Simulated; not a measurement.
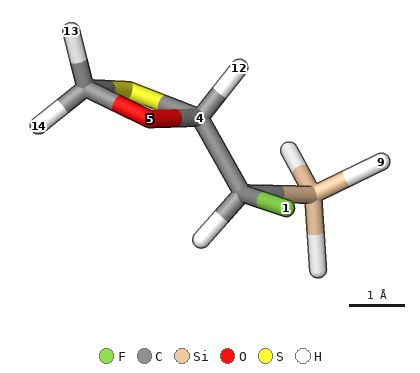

*The structure as given in the input (stick view, seen at a tilt; atoms are numbered from 1 in the order of the input).*

# Molecular dynamics of C3H7FOSSi (part 1 of 3)

The run: molecular dynamics of C3H7FOSSi, SMILES FC([SiH3])C1OCS1. Method and program: RKS PBE-D4/STO-3G.

One setting was made poor on purpose. It belongs to a series of runs on one base structure; here: dynamics from the last frame of an earlier run. Figures and captions count atoms from 1; the log counts them from 0 in places.

### The input
```yaml
crystal:
  periodic: [false, false, false]
  atoms:
    - { symbol: F, position_ang: [-0.733633, -1.608388, 1.395957] }
    - { symbol: C, position_ang: [-0.035612, -1.001789, 0.341111] }
    - { symbol: Si, position_ang: [1.859432, -1.464913, 0.746229] }
    - { symbol: C, position_ang: [-0.33194, 0.578072, 0.275649] }
    - { symbol: O, position_ang: [-1.806948, 0.85547, 0.03318] }
    - { symbol: C, position_ang: [-1.641742, 1.864891, -1.02068] }
    - { symbol: S, position_ang: [0.243196, 1.594093, -1.134599] }
    - { symbol: H, position_ang: [-0.428929, -1.497625, -0.608524] }
    - { symbol: H, position_ang: [2.141365, -1.396431, 2.163549] }
    - { symbol: H, position_ang: [2.827494, -0.493435, 0.167864] }
    - { symbol: H, position_ang: [2.105811, -2.750548, 0.134839] }
    - { symbol: H, position_ang: [0.006688, 1.145214, 1.249136] }
    - { symbol: H, position_ang: [-1.998728, 2.917022, -0.668128] }
    - { symbol: H, position_ang: [-2.225983, 1.551243, -1.917848] }
basis:
  gaussian: { orbitals: STO-3G }
hamiltonian:
  xc: pbe
  dispersion: d4
md:
  timestep: 4.0
  n_steps: 40
  ensemble: nvt_langevin
  temperature: 700.0
  initial_velocities: maxwell_boltzmann
  seed: 508490
  friction: 0.02
scf:
  lower_state_search: "off"
```

Hardware: 1 thread of Arm Neoverse V1, 24 GiB of memory available, shared host.

Run as:
```bash
dft run input.yaml --threads 1 --pin off --max-ram 2048MiB --backend cpu --events-out ev --progress --plain --runs-dir out
```

### Output
```
Engine: dft, aarch64-unknown-linux-gnu
Functional definition: PBE
  parameter kappa = 0.804
  parameter beta = 0.06672455060314922
  exchange = pbe_x(kappa = kappa, mu = beta*pi^2/3)
  correlation = pbe_c(beta = beta)
these checks for a lower state are left out or cut short: stability, starts, cluster_reference, orbital_swaps, neighbouring_geometries, increment
730 factors; integrals over basis functions are off by at most 1.0e-5 eV
mean field evaluation 1: about -26363.1141 eV, gradient 2.4e1 eV
mean field evaluation 2: about -26360.5034 eV, gradient 3.9e1 eV
mean field evaluation 4: about -26364.9053 eV, gradient 1.2e0 eV
mean field evaluation 8: about -26364.7520 eV, gradient 6.4e-2 eV
mean field evaluation 16: about -26364.7520 eV, gradient 1.9e-6 eV
mean field -26364.75197158 eV, -968.8867642849 hartree, gradient 5.4e-6 eV, S^2 0.000000; 0 other end points of the search recorded, 0 dependent functions left out
the calculation of the forces begins
reference -26364.75199681 eV, -968.8867652119 hartree; 36, 36 occupied and 14, 14 virtual orbitals, 730 factors
md step     0: t =     0.00 fs  T =   650.0 K  F+E_penalty+E_count = -26365.10749985 eV  E_kin = 1.176266 eV  (15 SCF iters)
these checks for a lower state are left out or cut short: stability, starts, cluster_reference, orbital_swaps, neighbouring_geometries, increment
730 factors; integrals over basis functions are off by at most 2.0e-5 eV
mean field -26362.82861626 eV, -968.8160822805 hartree, gradient 4.4e-6 eV, S^2 0.000000; 0 other end points of the search recorded, 0 dependent functions left out
[... from here on the field's lines of each further geometry are left out, up to the last ...]
md step     1: t =     4.00 fs  T =  2048.7 K  F+E_penalty+E_count = -26363.19166084 eV  E_kin = 3.707429 eV  (19 SCF iters, 9 dispersion substeps)
md step     2: t =     8.00 fs  T =  7332.8 K  F+E_penalty+E_count = -26355.58652830 eV  E_kin = 13.269668 eV  (32 SCF iters, 21 dispersion substeps)
md step     3: t =    12.00 fs  T = 10899.9 K  F+E_penalty+E_count = -26349.51168850 eV  E_kin = 19.724883 eV  (47 SCF iters, 39 dispersion substeps)
md step     4: t =    16.00 fs  T = 13253.7 K  F+E_penalty+E_count = -26343.66593794 eV  E_kin = 23.984514 eV  (72 SCF iters, 39 dispersion substeps)
md step     5: t =    20.00 fs  T = 85590.5 K  F+E_penalty+E_count = -26334.15031021 eV  E_kin = 154.887966 eV  (63 SCF iters, 35 dispersion substeps)
md step     6: t =    24.00 fs  T = 4401097.1 K  F+E_penalty+E_count = -26237.61407703 eV  E_kin = 7964.401273 eV  (784 SCF iters, 107 dispersion substeps)
md step     7: t =    28.00 fs  T = 14632554.9 K  F+E_penalty+E_count = -26317.40963756 eV  E_kin = 26479.656358 eV  (974 SCF iters, 19 dispersion substeps)
md step     8: t =    32.00 fs  T = 12486187.6 K  F+E_penalty+E_count = -26314.04122658 eV  E_kin = 22595.504330 eV  (190 SCF iters)
md step     9: t =    36.00 fs  T = 10646299.8 K  F+E_penalty+E_count = -26311.72692809 eV  E_kin = 19265.969864 eV  (361 SCF iters)
md step    10: t =    40.00 fs  T = 9080177.7 K  F+E_penalty+E_count = -26311.29960454 eV  E_kin = 16431.852665 eV  (68 SCF iters)
md step    11: t =    44.00 fs  T = 7750781.9 K  F+E_penalty+E_count = -26311.93884696 eV  E_kin = 14026.124794 eV  (165 SCF iters)
md step    12: t =    48.00 fs  T = 6597582.9 K  F+E_penalty+E_count = -26311.99693834 eV  E_kin = 11939.249832 eV  (127 SCF iters)
md step    13: t =    52.00 fs  T = 5633758.5 K  F+E_penalty+E_count = -26310.55523254 eV  E_kin = 10195.074636 eV  (265 SCF iters)
md step    14: t =    56.00 fs  T = 4796973.9 K  F+E_penalty+E_count = -26310.96405305 eV  E_kin = 8680.795701 eV  (158 SCF iters)
md step    15: t =    60.00 fs  T = 4083512.2 K  F+E_penalty+E_count = -26310.45753665 eV  E_kin = 7389.687034 eV  (209 SCF iters)
md step    16: t =    64.00 fs  T = 3486378.5 K  F+E_penalty+E_count = -26308.70950512 eV  E_kin = 6309.089944 eV  (871 SCF iters)
md step    17: t =    68.00 fs  T = 2972874.5 K  F+E_penalty+E_count = -26310.22130319 eV  E_kin = 5379.832524 eV  (93 SCF iters)
md step    18: t =    72.00 fs  T = 2534364.7 K  F+E_penalty+E_count = -26308.41804913 eV  E_kin = 4586.287725 eV  (939 SCF iters)
md step    19: t =    76.00 fs  T = 2180671.2 K  F+E_penalty+E_count = -26306.71364811 eV  E_kin = 3946.229720 eV  (299 SCF iters)
md step    20: t =    80.00 fs  T = 1852306.5 K  F+E_penalty+E_count = -26307.19769788 eV  E_kin = 3352.007992 eV  (98 SCF iters)
md step    21: t =    84.00 fs  T = 1577684.0 K  F+E_penalty+E_count = -26308.83820065 eV  E_kin = 2855.039967 eV  (90 SCF iters)
md step    22: t =    88.00 fs  T = 1344954.8 K  F+E_penalty+E_count = -26308.26940602 eV  E_kin = 2433.883986 eV  (87 SCF iters)
md step    23: t =    92.00 fs  T = 1144553.5 K  F+E_penalty+E_count = -26308.29936579 eV  E_kin = 2071.229840 eV  (78 SCF iters)
md step    24: t =    96.00 fs  T = 975967.1 K  F+E_penalty+E_count = -26309.10297586 eV  E_kin = 1766.149117 eV  (79 SCF iters)
md step    25: t =   100.00 fs  T = 837431.0 K  F+E_penalty+E_count = -26310.42204612 eV  E_kin = 1515.448594 eV  (84 SCF iters)
md step    26: t =   104.00 fs  T = 717610.5 K  F+E_penalty+E_count = -26312.40034690 eV  E_kin = 1298.616719 eV  (102 SCF iters)
md step    27: t =   108.00 fs  T = 614812.3 K  F+E_penalty+E_count = -26310.94940891 eV  E_kin = 1112.588985 eV  (192 SCF iters)
md step    28: t =   112.00 fs  T = 531753.5 K  F+E_penalty+E_count = -26312.69123771 eV  E_kin = 962.282472 eV  (77 SCF iters)
md step    29: t =   116.00 fs  T = 467635.4 K  F+E_penalty+E_count = -26299.00329389 eV  E_kin = 846.251760 eV  (86 SCF iters)
md step    30: t =   120.00 fs  T = 446835.1 K  F+E_penalty+E_count = -26306.05237687 eV  E_kin = 808.610707 eV  (237 SCF iters)
md step    31: t =   124.00 fs  T = 379475.0 K  F+E_penalty+E_count = -26304.74449403 eV  E_kin = 686.713122 eV  (369 SCF iters)
md step    32: t =   128.00 fs  T = 322313.8 K  F+E_penalty+E_count = -26302.13673704 eV  E_kin = 583.271884 eV  (944 SCF iters)
md step    33: t =   132.00 fs  T = 275841.1 K  F+E_penalty+E_count = -26300.37784749 eV  E_kin = 499.173125 eV  (128 SCF iters)
md step    34: t =   136.00 fs  T = 234063.8 K  F+E_penalty+E_count = -26300.03962766 eV  E_kin = 423.571240 eV  (175 SCF iters)
md step    35: t =   140.00 fs  T = 204024.2 K  F+E_penalty+E_count = -26300.17607907 eV  E_kin = 369.210317 eV  (563 SCF iters)
md step    36: t =   144.00 fs  T = 172390.4 K  F+E_penalty+E_count = -26300.08995820 eV  E_kin = 311.964617 eV  (367 SCF iters)
md step    37: t =   148.00 fs  T = 148617.8 K  F+E_penalty+E_count = -26299.37077744 eV  E_kin = 268.944648 eV  (245 SCF iters)
md step    38: t =   152.00 fs  T = 127159.8 K  F+E_penalty+E_count = -26299.06873333 eV  E_kin = 230.113545 eV  (188 SCF iters)
the calculation of the forces begins
reference -26299.72799188 eV, -966.4971771057 hartree; 36, 36 occupied and 14, 14 virtual orbitals, 616 factors
md step    39: t =   156.00 fs  T = 108626.8 K  F+E_penalty+E_count = -26299.84132297 eV  E_kin = 196.575342 eV  (231 SCF iters)
these checks for a lower state are left out or cut short: stability, starts, cluster_reference, orbital_swaps, neighbouring_geometries, increment
616 factors; integrals over basis functions are off by at most 2.2e-5 eV
mean field -26299.93169370 eV, -966.5046630093 hartree, gradient 2.1e-6 eV, S^2 0.000000; 0 other end points of the search recorded, 0 dependent functions left out
the calculation of the forces begins
reference -26299.93176814 eV, -966.5046657450 hartree; 36, 36 occupied and 14, 14 virtual orbitals, 616 factors
md step    40: t =   160.00 fs  T = 94229.6 K  F+E_penalty+E_count = -26300.04269255 eV  E_kin = 170.521625 eV  (349 SCF iters)
```

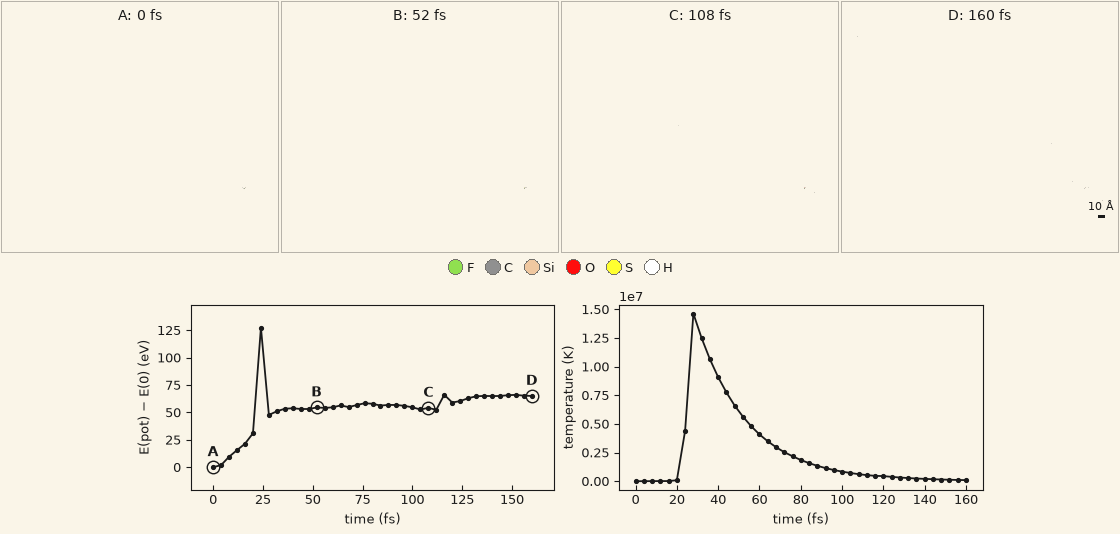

*Frames of the molecular dynamics (ball-and-stick, seen at a tilt) above the curves, on which the letters mark them.*

The trajectory kept here has 41 frames over 160 fs. The temperature starts at 650 K, ranges from 650 to 14632555 K and averages 598966 K over the second half. The potential energy ends 65.065 eV above its first value. After an unweighted best fit of the last frame on the first, the root-mean-square displacement is 286.89 Å, and H14 has moved furthest (1021.42 Å).

```
Total energy: -26300.04276699 eV, -966.5087448775 hartree
Atom 0 at     0.405597    -2.306071     2.280785 Å, force     1.354005    -0.866085     1.433575 eV/Å
Atom 1 at    -0.275117    -1.757288     1.329875 Å, force    -0.635998     1.397815    -2.659636 eV/Å
Atom 2 at     0.987597    -0.916193    -0.669516 Å, force    -1.686633    -0.153219     0.400044 eV/Å
Atom 3 at   -12.269348    -1.187144    -1.469283 Å, force    -0.001278     0.000081    -0.000610 eV/Å
Atom 4 at     5.030105     0.163435    -3.418486 Å, force    -0.019324    -0.005505     0.013932 eV/Å
Atom 5 at    51.952443   -29.831770    67.197525 Å, force    -0.000005     0.000018     0.000002 eV/Å
Atom 6 at    -0.369391    -0.321425    -1.977465 Å, force     0.989259    -0.373117     0.812122 eV/Å
Atom 7 at    -4.855402    -7.270677   -20.891349 Å, force     0.000033     0.000259     0.000244 eV/Å
Atom 8 at    11.647155    -2.810468    46.406009 Å, force    -0.000004    -0.000029    -0.000042 eV/Å
Atom 9 at    28.808957    16.644687     2.104397 Å, force    -0.000080    -0.000075     0.000005 eV/Å
Atom 10 at    -7.496726   -18.249188   -12.913945 Å, force     0.000012     0.000122     0.000434 eV/Å
Atom 11 at    34.555459   115.944792    66.218780 Å, force    -0.000000    -0.000003     0.000001 eV/Å
Atom 12 at    -7.751483    23.105511     9.072974 Å, force     0.000014    -0.000264    -0.000071 eV/Å
Atom 13 at  -636.554012   365.257495  -809.492288 Å, force     0.000000     0.000001     0.000000 eV/Å
Dipole moment:    34.482183   -29.537861    44.775019 e Å
Checks for a lower state left out: stability, starts, cluster_reference, orbital_swaps, neighbouring_geometries, increment
```

### Trajectory as extended XYZ (Å, eV, eV/Å), 41 frames, from step=0 to step=40
```
14
Properties=species:S:1:pos:R:3:forces:R:3 step=0 time_fs=0.0 energy=-26365.10750 temperature=650.0
F    -0.7336   -1.6084    1.3960   -0.9857  -0.0254   0.8884
C    -0.0356   -1.0018    0.3411    1.0752  -0.2183   0.0685
Si    1.8594   -1.4649    0.7462    0.0537   1.5209  -1.4267
C    -0.3319    0.5781    0.2756   -0.3865   0.9734   1.4706
O    -1.8069    0.8555    0.0332   -0.0246  -1.0735   1.1924
C    -1.6417    1.8649   -1.0207    1.2410   0.9264   0.1287
S     0.2432    1.5941   -1.1346   -0.9065   0.6074  -1.0306
H    -0.4289   -1.4976   -0.6085    0.5868   0.5553  -0.0082
H     2.1414   -1.3964    2.1635   -0.3083  -0.3162   0.2672
H     2.8275   -0.4934    0.1679   -0.5567  -0.4535   0.0601
H     2.1058   -2.7505    0.1348    0.1243  -0.3431   0.1847
H     0.0067    1.1452    1.2491   -0.4563  -1.3713  -0.8406
H    -1.9987    2.9170   -0.6681    0.5924  -1.0598  -0.5688
H    -2.2260    1.5512   -1.9178   -0.0489   0.2777  -0.3857
14
Properties=species:S:1:pos:R:3:forces:R:3 step=1 time_fs=4.0 energy=-26363.19166 temperature=2048.7
F    -0.7398   -1.6307    1.3972   -0.4244   0.4326  -0.2383
C    -0.0022   -0.9877    0.3650   -1.1579  -1.3583  -2.6074
Si    1.8481   -1.4473    0.7173   -0.6735  -0.5162  -6.3851
C    -0.3014    0.5909    0.2883   -0.5017   0.6415   1.6047
O    -1.7918    0.8905    0.0782    0.4577  -1.7058   2.3097
C    -1.6553    1.8624   -1.0082    6.0356 -11.8915  -3.1176
S     0.2281    1.5918   -1.1256   -0.7750   0.7116  -1.7730
H    -0.4140   -1.4347   -0.7790    1.3508   1.0960   3.1431
H     2.1569   -1.5603    1.9782    0.9381  -0.0727   5.0726
H     2.6888   -0.4710    0.0344    0.0987   0.0003   0.1992
H     2.1472   -2.7885    0.1132   -0.3029   0.9388   0.3384
H     0.1526    1.1206    1.2145   -0.8936  -0.8738  -0.2957
H    -1.8781    2.7046   -0.7429   -3.2974  12.7766   3.6912
H    -2.2746    1.5014   -1.8025   -0.8545  -0.1791  -1.9418
14
Properties=species:S:1:pos:R:3:forces:R:3 step=2 time_fs=8.0 energy=-26355.58653 temperature=7332.8
F    -0.7454   -1.6455    1.4037    0.1508   0.7987  -1.1341
C     0.0275   -0.9847    0.3505    2.8476   3.8697  13.8849
Si    1.8399   -1.4306    0.6625    1.0984  -0.5965   4.8795
C    -0.2748    0.6148    0.3174   -1.2524  -2.0161  -1.5728
O    -1.7644    0.9216    0.1437    0.3357  -0.5950   0.6170
C    -1.5902    1.7264   -1.0402   -3.4249   0.2136  -2.1197
S     0.2067    1.5936   -1.1231    0.4780   0.2155  -1.7594
H    -0.2364   -1.2119   -0.4785   -4.4169  -4.8528 -13.5567
H     2.3003   -1.7242    2.4803   -1.2413   1.2368  -4.4379
H     2.5834   -0.4931   -0.0937    0.9187   0.8876  -0.2060
H     2.1498   -2.7058    0.1498   -0.0189  -1.1595  -0.7318
H     0.2122    0.9484    1.1626    0.9149   2.0099   3.7035
H    -2.2534    4.4200   -0.2629    0.3001  -1.3130  -0.4135
H    -2.5136    1.3836   -1.9747    3.3101   1.3010   2.8471
14
Properties=species:S:1:pos:R:3:forces:R:3 step=3 time_fs=12.0 energy=-26349.51169 temperature=10899.9
F    -0.7440   -1.6631    1.4008    0.7386   1.4236  -1.5425
C     0.1077   -0.9393    0.5043   -3.6486   0.1038  -0.3596
Si    1.8345   -1.4138    0.6444    4.1753  -1.7104   0.7353
C    -0.2619    0.6043    0.3183    2.2248  -0.4585   5.4464
O    -1.7292    0.9519    0.2120    0.2446  -0.2466  -0.5247
C    -1.5634    1.6035   -1.0935    3.9207   0.4434   5.7825
S     0.1881    1.5989   -1.1360    0.9658   0.0560  -1.4374
H    -0.7382   -1.7190   -2.2285    0.3097   0.3617   1.1256
H     2.2178   -1.6894    2.2763   -0.5923   1.0880  -3.2051
H     2.6187   -0.3922   -0.2628   -0.8474  -1.2579   1.7105
H     2.1608   -2.8055    0.0649   -0.6247   1.5215   0.4653
H     0.4742    1.0975    1.6671   -2.4223  -0.5091  -3.6754
H    -2.5507    5.8324    0.1146    0.0171  -0.0636  -0.0194
H    -2.3213    1.3930   -1.6946   -4.4613  -0.7519  -4.5015
14
Properties=species:S:1:pos:R:3:forces:R:3 step=4 time_fs=16.0 energy=-26343.66594 temperature=13253.7
F    -0.7386   -1.6811    1.3855   -0.2925   0.4685  -0.6748
C     0.1392   -0.9022    0.6393   -2.8249   1.5050  -0.7780
Si    1.8448   -1.4108    0.6334   -5.1556   1.3175 -26.0882
C    -0.2288    0.5834    0.3941    3.3442  -0.5771   6.0486
O    -1.7000    0.9750    0.2712   -0.1412  -0.2435  -1.5564
C    -1.4886    1.4898   -1.0687   -7.3598  -0.1349  -1.0117
S     0.1773    1.6002   -1.1643    2.5987  -0.4652  -1.2317
H    -1.1486   -2.1230   -3.6668    0.0180   0.0163   0.0335
H     2.0513   -1.4717    1.6291    6.6662  -1.5062  27.5458
H     2.5647   -0.4931   -0.1385    0.9397   1.1951  -0.5108
H     2.0822   -2.6597    0.0653    0.1356  -1.7200  -0.8154
H     0.4196    1.1406    1.5674   -2.2684  -0.4124  -3.7478
H    -2.7846    7.1261    0.4630    0.0040  -0.0065  -0.0015
H    -2.8035    1.2706   -2.0471    4.3361   0.5635   2.7885
14
Properties=species:S:1:pos:R:3:forces:R:3 step=5 time_fs=20.0 energy=-26334.15031 temperature=85590.5
F    -0.7435   -1.6904    1.3585   -1.4015  -0.3120  -0.0601
C     0.1390   -0.8560    0.7505    1.9583  -0.1012  -0.2860
Si    1.8247   -1.4038    0.4899   -0.6191  -1.1115   0.6825
C    -0.1755    0.5658    0.5518  -21.9771 -59.5306 -40.0885
O    -1.6692    0.9995    0.3117   -1.3788  -1.4565  -1.2117
C    -1.5071    1.3848   -1.0626   -4.0575  -0.6212  -1.0321
S     0.1772    1.5864   -1.1982    0.8898  -0.4936  -1.3415
H    -1.4689   -2.4769   -4.9537    0.0031   0.0100   0.0126
H     2.8714   -1.4935    5.0793   -0.0162   0.0018  -0.0711
H     2.6616   -0.4504   -0.1127    0.6292   1.0244  -0.8432
H     2.0661   -2.7604   -0.0479   -0.2747   0.3821   0.3973
H    -0.0038    1.0908    0.8825   22.2349  61.5048  40.7158
H    -2.9614    8.2966    0.8003    0.0017  -0.0049  -0.0018
H    -2.5722    1.2672   -1.9053    4.0080   0.7084   3.1278
```

Run time: the PBE-D4/STO-3G dynamics run behind this (14 atoms in its input) took 8.4 min (wall time) on one thread of Arm Neoverse V1. The machine was shared, so the time is rough. The program was a development build.
